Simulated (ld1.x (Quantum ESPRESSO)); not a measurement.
**Pseudopotential generation for Mn: TM, PBE**

Aim: build the potential from the settings below, then test how well it stands in for the atom: other configurations, scattering, ghost states and the plane-wave cutoff that it needs.

Method: ld1.x (Quantum ESPRESSO) 7.5, PBE, scalar-relativistic.

## 1. The atom and the settings

The settings as typed:

```
element                        : manganese (Mn, Z = 25)
type                           : norm-conserving Troullier–Martins (Kleinman–Bylander form)
frozen core                    : [Ne]
valence charge                 : 15
reference configuration        : 3s2 3p6 3d5 4s1.5 4p0 (charge +0.5)
partial waves                  : 3p (bound): rc 0.85 bohr; 3d (bound): rc 1.80 bohr; 3s (bound): rc 1.10 bohr
occupied shells without a wave : 4s
local potential                : the s channel
core correction                : a·sin(br)/r model core inside 0.40 bohr
```

The nodes and maxima of the atom's own shells, from an earlier all-electron run, set the scale for the radii.

All-electron outer shells of the reference configuration (PBE, scalar-relativistic, ld1.x):

```json
{"shell": "2s", "level (eV)": "-747.82", "outermost node (bohr)": "0.08", "outermost maximum (bohr)": "0.23"}
{"shell": "2p", "level (eV)": "-634.06", "outermost node (bohr)": "–", "outermost maximum (bohr)": "0.19"}
{"shell": "3s", "level (eV)": "-89.80", "outermost node (bohr)": "0.34", "outermost maximum (bohr)": "0.74"}
{"shell": "3p", "level (eV)": "-58.52", "outermost node (bohr)": "0.31", "outermost maximum (bohr)": "0.75"}
{"shell": "3d", "level (eV)": "-10.66", "outermost node (bohr)": "–", "outermost maximum (bohr)": "0.76"}
{"shell": "4s", "level (eV)": "-8.38", "outermost node (bohr)": "1.05", "outermost maximum (bohr)": "2.44"}
{"shell": "4p", "level (eV)": "-4.14", "outermost node (bohr)": "1.15", "outermost maximum (bohr)": "3.14"}
```

## 2. Generation

Mn.in

```
 &input
   title='Mn', zed=25., rel=1, dft='PBE', iswitch=3,
   config='[Ar] 3d5 4s1.5 4p0',
   nld=3, rlderiv=1.95, eminld=-9.0, emaxld=5.0, deld=0.04
 /
 &inputp
   pseudotype=2, tm=.true., lloc=0,
   nlcc=.true., rcore=0.40,
   file_pseudopw='Mn.UPF', file_wfcaegen='ae.wfc', file_wfcncgen='nc.wfc', file_beta='beta', file_chi='chi'
 /
3
3P  2  1   6.00   0.00  0.85  0.85  0.0
3D  3  2   5.00   0.00  1.80  1.80  0.0
3S  1  0   2.00   0.00  1.10  1.10  0.0
 &test
   configts(1)='3s2 3p6 3d5 4s1.5 4p0'
 /
```

Started as:

```bash
$ ld1.x < Mn.in > Mn.out
```

What the program wrote to Mn.out (without the banner and most projector matrices):

```text
     Program LD1 v.7.5
     --------------------------- All-electron run ----------------------------

     Mn
     scalar relativistic calculation

     atomic number is 25.00
     dft =PBE   lsd =0 sic =0 latt =0  beta=0.20 tr2=1.0E-14
     Exchange-correlation= PBE
                           (   1   4   3   4   0   0   0)
     mesh =1187 r(mesh) = 100.09544 a.u. xmin = -7.00 dx = 0.01250
     1 Ry =  13.60569312 eV, c = 137.03599908

     n l     nl                  e(Ry)          e(Ha)          e(eV)
     1 0     1S 1( 2.00)      -472.8534      -236.4267     -6433.4980
     2 0     2S 1( 2.00)       -54.9635       -27.4817      -747.8162
     2 1     2P 1( 6.00)       -46.6028       -23.3014      -634.0636
     3 0     3S 1( 2.00)        -6.6003        -3.3002       -89.8018
     3 1     3P 1( 6.00)        -4.3014        -2.1507       -58.5229
     3 2     3D 1( 5.00)        -0.7836        -0.3918       -10.6615
     4 0     4S 1( 1.50)        -0.6159        -0.3079        -8.3793
     4 1     4P 1( 0.00)        -0.3042        -0.1521        -4.1390

     final scf error:  8.2E-15 reached in  30 iterations

     Etot =   -2316.347180 Ry,   -1158.173590 Ha,  -31515.508893 eV

     Ekin =    2341.925671 Ry,    1170.962836 Ha,   31863.522000 eV
     Encl =   -5522.625883 Ry,   -2761.312941 Ha,  -75139.152994 eV
     Eh   =     968.025082 Ry,     484.012541 Ha,   13170.652203 eV
     Exc  =    -103.672050 Ry,     -51.836025 Ha,   -1410.530102 eV

     normalization and overlap integrals

     s(1S/1S) =  1.000000  <r> =   0.0609  <r2> =    0.0050  r(max) =   0.0400
     s(2S/2S) =  1.000000  <r> =   0.2794  <r2> =    0.0922  r(max) =   0.2331
     s(2P/2P) =  1.000000  <r> =   0.2471  <r2> =    0.0751  r(max) =   0.1885
     s(3S/3S) =  1.000000  <r> =   0.8517  <r2> =    0.8375  r(max) =   0.7361
     s(3P/3P) =  1.000000  <r> =   0.9045  <r2> =    0.9652  r(max) =   0.7547
     s(3D/3D) =  1.000000  <r> =   1.2055  <r2> =    1.9435  r(max) =   0.7642
     s(4S/4S) =  1.000000  <r> =   2.9365  <r2> =    9.9292  r(max) =   2.4440
     s(4P/4P) =  1.000000  <r> =   3.8952  <r2> =   17.6996  r(max) =   3.1381

     ------------------------ End of All-electron run ------------------------

     --------------------- Generating NC pseudopotential ---------------------

      Generating local pot.: lloc=0, matching radius rcloc =   1.1000

      Computing core charge for nlcc:

       r > 0.40 : true rho core
       r < 0.40 : rho core = a sin(br)/r    a=  46.26  b=   6.49

      Integrated core pseudo-charge :   5.42

      Wfc   3P  rcut= 0.845  Using Troullier-Martins method

      Wfc   3D  rcut= 1.788  Using Troullier-Martins method

     ------------------- End of pseudopotential generation -------------------

     [... the all-electron block is printed once more ...]


     Computing logarithmic derivative in   1.93943
     Computing logarithmic derivative in   1.93943
     Computing the partial wave expansion
       no projector for channel:   0
     R is outside the sphere for l=    1 j= 0.00
     R is outside the sphere for l=    2 j= 0.00

     ---------------------- Testing the pseudopotential ----------------------

     Mn
     scalar relativistic calculation

     atomic number is 25.00   valence charge is 15.00
     dft =PBE   lsd =0 sic =0 latt =0  beta=0.20 tr2=1.0E-14
     mesh =1187 r(mesh) = 100.09544 xmin = -7.00 dx = 0.01250

     n l     nl             e AE (Ry)        e PS (Ry)    De AE-PS (Ry)
     1 0     3S   1( 2.00)       -6.60031       -6.60034        0.00003
     2 1     3P   1( 6.00)       -4.30135       -4.30146        0.00011
     3 2     3D   1( 5.00)       -0.78360       -0.78360        0.00000
     2 0     4S   1( 1.50)       -0.61587       -0.63594        0.02007  !
     3 1     4P   1( 0.00)       -0.30421       -0.30706        0.00286

     eps = 7.1E-15  iter = 17

     Etot =   -2316.347180 Ry,   -1158.173590 Ha,  -31515.508893 eV
     Etotps =  -219.335037 Ry,    -109.667519 Ha,   -2984.205210 eV

     Ekin =      94.638183 Ry,      47.319092 Ha,    1287.618077 eV
     Encl =    -418.618411 Ry,    -209.309205 Ha,   -5695.593631 eV
     Ehrt =     167.588005 Ry,      83.794002 Ha,    2280.150964 eV
     Ecxc =     -37.890246 Ry,     -18.945123 Ha,    -515.523054 eV
     (Ecc =     -13.891740 Ry,      -6.945870 Ha,    -189.006754 eV)
     Epseu=     -25.052569 Ry,     -12.526285 Ha,    -340.857566 eV

     ---------------------- End of pseudopotential test ----------------------
```

Run time: 3.2 s. Hardware: 1 thread, shared host. This counts the later configuration tests of the new file too.

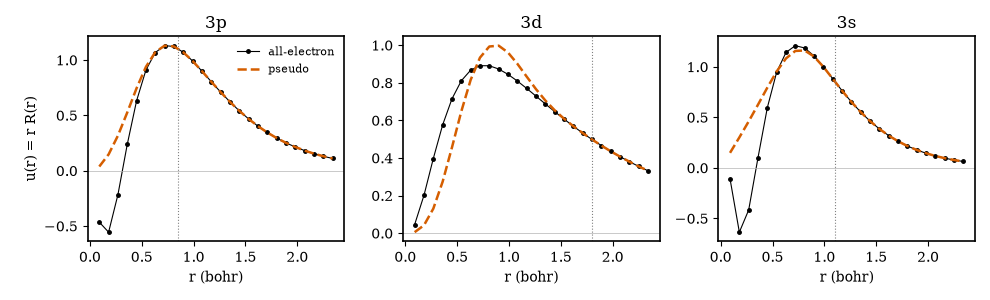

Bound waves of the atom and their pseudo partners (3p, 3d, 3s), with the matching radii dotted. The curves join 26 sampled radii, too few to resolve the innermost nodes.

## 3. Configuration tests

Mn.test.in

```
 &input
   title='Mn', zed=25., rel=1, dft='PBE', iswitch=2,
   config='[Ar] 3d5 4s1.5 4p0'
 /
 &test
   file_pseudo='Mn.UPF', nconf=8,
   configts(1)='3s2 3p6 3d5 4s1.5 4p0',
   configts(2)='3s2 3p6 3d5 4s2 4p0',
   configts(3)='3s2 3p6 3d5 4s1 4p0',
   configts(4)='3s2 3p6 3d5 4s0 4p0',
   configts(5)='3s2 3p6 3d6 4s1 4p0',
   configts(6)='3s2 3p6 3d5.5 4s1.5 4p0',
   configts(7)='3s2 3p6 3d4 4s2 4p1',
   configts(8)='3s2 3p6 3d5 4s1 4p1'
 /
```

Started as:

```bash
$ ld1.x < Mn.test.in > Mn.test.out
```

Mn.test.out, the pseudopotential blocks:

```text
     ---------------------- Testing the pseudopotential ----------------------

     Mn
     scalar relativistic calculation

     atomic number is 25.00   valence charge is 15.00
     dft =PBE   lsd =0 sic =0 latt =0  beta=0.20 tr2=1.0E-14
     mesh =1187 r(mesh) = 100.09544 xmin = -7.00 dx = 0.01250

     n l     nl             e AE (Ry)        e PS (Ry)    De AE-PS (Ry)
     1 0     3S   1( 2.00)       -6.60031       -6.60034        0.00003
     2 1     3P   1( 6.00)       -4.30135       -4.30146        0.00011
     3 2     3D   1( 5.00)       -0.78360       -0.78360        0.00000
     2 0     4S   1( 1.50)       -0.61587       -0.63594        0.02007  !
     3 1     4P   1( 0.00)       -0.30421       -0.30706        0.00285

     eps = 6.3E-15  iter = 16

     Etot =   -2316.347180 Ry,   -1158.173590 Ha,  -31515.508893 eV
     Etotps =  -219.335037 Ry,    -109.667519 Ha,   -2984.205206 eV

     Ekin =      94.638184 Ry,      47.319092 Ha,    1287.618089 eV
     Encl =    -418.618411 Ry,    -209.309206 Ha,   -5695.593638 eV
     Ehrt =     167.588005 Ry,      83.794003 Ha,    2280.150967 eV
     Ecxc =     -37.890246 Ry,     -18.945123 Ha,    -515.523055 eV
     (Ecc =     -13.891740 Ry,      -6.945870 Ha,    -189.006754 eV)
     Epseu=     -25.052569 Ry,     -12.526285 Ha,    -340.857570 eV

     ---------------------- End of pseudopotential test ----------------------

     ---------------------- Testing the pseudopotential ----------------------

     Mn
     [...]
     n l     nl             e AE (Ry)        e PS (Ry)    De AE-PS (Ry)
     1 0     3S   1( 2.00)       -6.31200       -6.30073       -0.01128  !
     2 1     3P   1( 6.00)       -4.01252       -4.00179       -0.01073  !
     3 2     3D   1( 5.00)       -0.49765       -0.48708       -0.01057  !
     2 0     4S   1( 2.00)       -0.37535       -0.38189        0.00654  !
     3 1     4P   1( 0.00)       -0.10072       -0.09308       -0.00764  !

     eps = 9.6E-15  iter = 16

     Etot =   -2316.594182 Ry,   -1158.297091 Ha,  -31518.869530 eV
     Etotps =  -219.588593 Ry,    -109.794297 Ha,   -2987.655010 eV
     dEtot_ae =      -0.247002 Ry
     dEtot_ps =      -0.253556 Ry,   Delta E=       0.006554 Ry

     [...]
     ---------------------- End of pseudopotential test ----------------------

     ---------------------- Testing the pseudopotential ----------------------

     Mn
     [...]
     n l     nl             e AE (Ry)        e PS (Ry)    De AE-PS (Ry)
     1 0     3S   1( 2.00)       -6.91644       -6.92959        0.01315  !
     2 1     3P   1( 6.00)       -4.61791       -4.63051        0.01260  !
     3 2     3D   1( 5.00)       -1.09569       -1.10790        0.01221  !
     2 0     4S   1( 1.00)       -0.87298       -0.90950        0.03652  !
     3 1     4P   1( 0.00)       -0.52869       -0.54600        0.01731  !

     eps = 8.6E-15  iter = 22

     Etot =   -2315.975618 Ry,   -1157.987809 Ha,  -31510.453542 eV
     Etotps =  -218.949408 Ry,    -109.474704 Ha,   -2978.958459 eV
     dEtot_ae =       0.371561 Ry
     dEtot_ps =       0.385629 Ry,   Delta E=      -0.014067 Ry

     [...]
     ---------------------- End of pseudopotential test ----------------------

     ---------------------- Testing the pseudopotential ----------------------

     Mn
     [...]
     n l     nl             e AE (Ry)        e PS (Ry)    De AE-PS (Ry)
     1 0     3S   1( 2.00)       -7.62193       -7.66399        0.04206  !
     2 1     3P   1( 6.00)       -5.32345       -5.36348        0.04002  !
     3 2     3D   1( 5.00)       -1.78734       -1.82644        0.03910  !
     2 0     4S   1( 0.00)       -1.42860       -1.50205        0.07344  !
     3 1     4P   1( 0.00)       -1.02115       -1.07662        0.05547  !

     eps = 8.4E-15  iter = 22

     Etot =   -2314.829120 Ry,   -1157.414560 Ha,  -31494.854637 eV
     Etotps =  -217.748121 Ry,    -108.874060 Ha,   -2962.614110 eV
     dEtot_ae =       1.518060 Ry
     dEtot_ps =       1.586916 Ry,   Delta E=      -0.068856 Ry

     [...]
     ---------------------- End of pseudopotential test ----------------------

     ---------------------- Testing the pseudopotential ----------------------

     Mn
     [...]
     n l     nl             e AE (Ry)        e PS (Ry)    De AE-PS (Ry)
     1 0     3S   1( 2.00)       -5.99865       -5.99974        0.00109
     2 1     3P   1( 6.00)       -3.70967       -3.70935       -0.00032
     3 2     3D   1( 6.00)       -0.24795       -0.24944        0.00149
     2 0     4S   1( 1.00)       -0.30376       -0.31492        0.01116  !
     3 1     4P   1( 0.00)       -0.06814       -0.06587       -0.00227

     eps = 9.5E-15  iter = 16

     Etot =   -2316.620480 Ry,   -1158.310240 Ha,  -31519.227335 eV
     Etotps =  -219.602316 Ry,    -109.801158 Ha,   -2987.841722 eV
     dEtot_ae =      -0.273300 Ry
     dEtot_ps =      -0.267279 Ry,   Delta E=      -0.006021 Ry

     [...]
     ---------------------- End of pseudopotential test ----------------------

     ---------------------- Testing the pseudopotential ----------------------

     Mn
     [...]
     n l     nl             e AE (Ry)        e PS (Ry)    De AE-PS (Ry)
     1 0     3S   1( 2.00)       -6.14027       -6.13644       -0.00382
     2 1     3P   1( 6.00)       -3.84664       -3.84227       -0.00437
     3 2     3D   1( 5.50)       -0.35949       -0.35634       -0.00316
     2 0     4S   1( 1.50)       -0.33681       -0.34570        0.00889  !
     3 1     4P   1( 0.00)       -0.08287       -0.07815       -0.00472

     eps = 9.7E-15  iter = 18

     Etot =   -2316.629599 Ry,   -1158.314799 Ha,  -31519.351400 eV
     Etotps =  -219.616819 Ry,    -109.808410 Ha,   -2988.039045 eV
     dEtot_ae =      -0.282419 Ry
     dEtot_ps =      -0.281782 Ry,   Delta E=      -0.000637 Ry

     [...]
     ---------------------- End of pseudopotential test ----------------------

     ---------------------- Testing the pseudopotential ----------------------

     Mn
     [...]
     n l     nl             e AE (Ry)        e PS (Ry)    De AE-PS (Ry)
     1 0     3S   1( 2.00)       -6.84694       -6.82101       -0.02592  !
     2 1     3P   1( 6.00)       -4.53200       -4.50895       -0.02305  !
     3 2     3D   1( 4.00)       -0.95515       -0.92644       -0.02871  !
     2 0     4S   1( 2.00)       -0.52826       -0.53780        0.00954  !
     3 1     4P   1( 1.00)       -0.19277       -0.18044       -0.01233  !

     eps = 1.8E-15  iter = 19

     Etot =   -2316.020807 Ry,   -1158.010403 Ha,  -31511.068361 eV
     Etotps =  -219.023267 Ry,    -109.511634 Ha,   -2979.963361 eV
     dEtot_ae =       0.326373 Ry
     dEtot_ps =       0.311770 Ry,   Delta E=       0.014603 Ry

     [...]
     ---------------------- End of pseudopotential test ----------------------

     ---------------------- Testing the pseudopotential ----------------------

     Mn
     [...]
     n l     nl             e AE (Ry)        e PS (Ry)    De AE-PS (Ry)
     1 0     3S   1( 2.00)       -6.43159       -6.42958       -0.00201
     2 1     3P   1( 6.00)       -4.13239       -4.13018       -0.00221
     3 2     3D   1( 5.00)       -0.61256       -0.60990       -0.00266
     2 0     4S   1( 1.00)       -0.44785       -0.46073        0.01289  !
     3 1     4P   1( 1.00)       -0.15570       -0.14895       -0.00675  !

     eps = 2.0E-15  iter = 19

     Etot =   -2316.310673 Ry,   -1158.155336 Ha,  -31515.012189 eV
     Etotps =  -219.288072 Ry,    -109.644036 Ha,   -2983.566215 eV
     dEtot_ae =       0.036507 Ry
     dEtot_ps =       0.046965 Ry,   Delta E=      -0.010458 Ry

     [...]
     ---------------------- End of pseudopotential test ----------------------
```

The tests as a table, with energies relative to 3s2 3p6 3d5 4s1.5 4p0.

| valence configuration | charge | ΔE all-electron (eV) | error AE − PS (meV) |
| --- | --- | --- | --- |
| 3s2 3p6 3d5 4s2 4p0 | 0 | -3.361 | +89 |
| 3s2 3p6 3d5 4s1 4p0 | +1 | 5.055 | -191 |
| 3s2 3p6 3d5 4s0 4p0 | +2 | 20.654 | -937 |
| 3s2 3p6 3d6 4s1 4p0 | 0 | -3.718 | -82 |
| 3s2 3p6 3d5.5 4s1.5 4p0 | 0 | -3.843 | -8.7 |
| 3s2 3p6 3d4 4s2 4p1 | 0 | 4.441 | +199 |
| 3s2 3p6 3d5 4s1 4p1 | 0 | 0.497 | -142 |

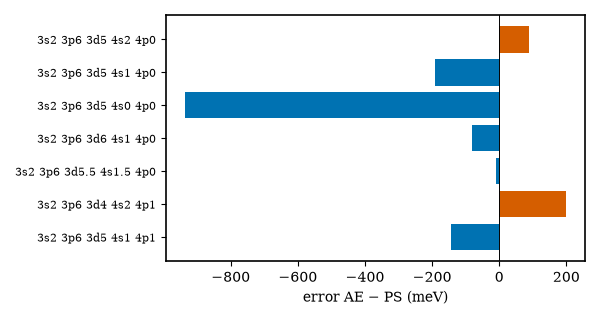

Error of the potential in each test configuration.

## 4. Scattering by logarithmic derivatives

Taken from the files of the generation run. The phase is arctan(r·u′/u) with u = r·R, unwrapped, with energies in Ry. A pole is an energy at which the radial function vanishes at the test radius. The pseudo phase is shifted by a multiple of π to meet the all-electron one at the reference energy. Levels narrower than the energy grid can be missing from the poles. The last column is the largest difference on the grid between −1 and +1 Ry.

| channel | radius (bohr) | reference (Ry) | poles AE | poles PS | window around the reference with phases within 0.05 rad (Ry) | largest difference near zero (rad) |
| --- | --- | --- | --- | --- | --- | --- |
| s | 1.94 | -6.60 | -6.48 | -6.48, 4.75 | below -0.8 | 0.201 |
| p | 1.94 | -4.30 | -4.09 | -4.09 | below 0.8 | 0.051 |
| d | 1.94 | -0.78 | -0.24 | -0.23 | below 2.0 | 0.012 |

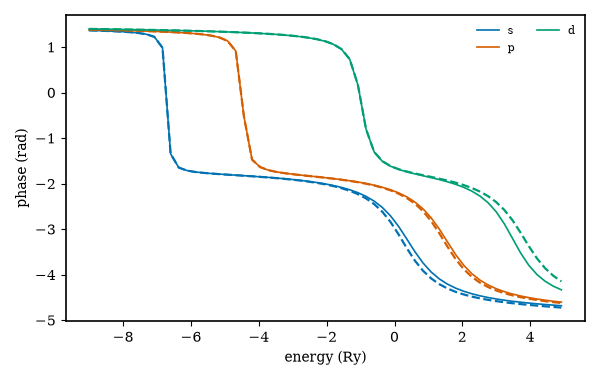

Phases by channel: all-electron solid, pseudo dashed.

## 5. Plane-wave convergence, by spherical Bessel functions

This step uses the generator's waves and projectors in a separate script. Basis: spherical Bessel functions vanishing at 20 bohr, q² up to the cutoff; potential fixed at the reference.

All-electron valence levels (Ry): 3p -4.3014, 4p -0.3042, 3d -0.7836, 3s -6.6003, 4s -0.6159. The lowest levels of each channel (Ry) by cutoff; the last column sums, over occupied levels, occupation times the distance from the level at 400 Ry. A positive value at high cutoff is not a bound level.

```csv
cutoff (Ry),p #1,p #2,d #1,s #1,s #2,f #1,Σ f·Δε (mRy)
8,-1.9445,-0.1812,-0.0741,-6.0070,-0.5476,0.0321,19008.2
18,-3.4992,-0.2579,-0.1046,-6.3376,-0.6200,0.0321,8757.9
30,-4.1427,-0.2941,-0.2413,-6.4069,-0.6217,0.0321,4072.1
50,-4.2828,-0.3055,-0.7043,-6.5726,-0.6326,0.0321,568.7
80,-4.2887,-0.3060,-0.7826,-6.5897,-0.6354,0.0321,103.6
120,-4.2999,-0.3069,-0.7834,-6.5980,-0.6357,0.0321,15.4
140,-4.3009,-0.3070,-0.7835,-6.5998,-0.6359,0.0321,4.8
180,-4.3011,-0.3070,-0.7836,-6.6000,-0.6359,0.0321,2.8
230,-4.3013,-0.3070,-0.7836,-6.6003,-0.6359,0.0321,0.8
300,-4.3014,-0.3071,-0.7836,-6.6003,-0.6359,0.0321,0.0
400,-4.3014,-0.3071,-0.7836,-6.6003,-0.6359,0.0321,0.0
```

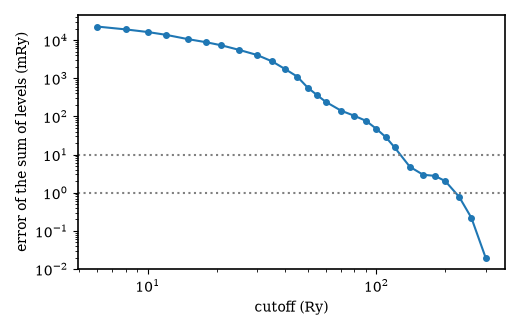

Occupation-weighted error of the valence levels against the cutoff; the dotted lines mark 10 and 1 mRy.

The sum stays within 10 mRy from 140 Ry and within 1 mRy from 230 Ry. The sum leaves out empty levels, which can need more. Ghost test: no level below the all-electron spectrum of its channel (p, d, s, f tested).

## 6. Summary of results

```
                                                quantity                              value
               cutoffs for 10 and 1 mRy, occupied levels                  140 Ry and 230 Ry
                                            bound ghosts                         none found
                       largest miss of a reference level                       273 meV (4s)
                            largest test error (AE − PS)  -937 meV, for 3s2 3p6 3d5 4s0 4p0
largest phase difference near zero energy, channels read                          0.201 rad
```

What this shows: Already in the reference configuration the 4s level is off by 273 meV; it has no partial wave or projector of its own. By total energies transferability is poor: the largest error is 937 meV on 20.7 eV, for 3s2 3p6 3d5 4s0 4p0. The potential is very hard: the looser tolerance needs 140 Ry. The Bessel-basis test finds no level below the valence levels. Near zero energy the largest phase difference among the channels read is 0.20 rad, in the s channel. All of this concerns the isolated atom, not yet a solid.
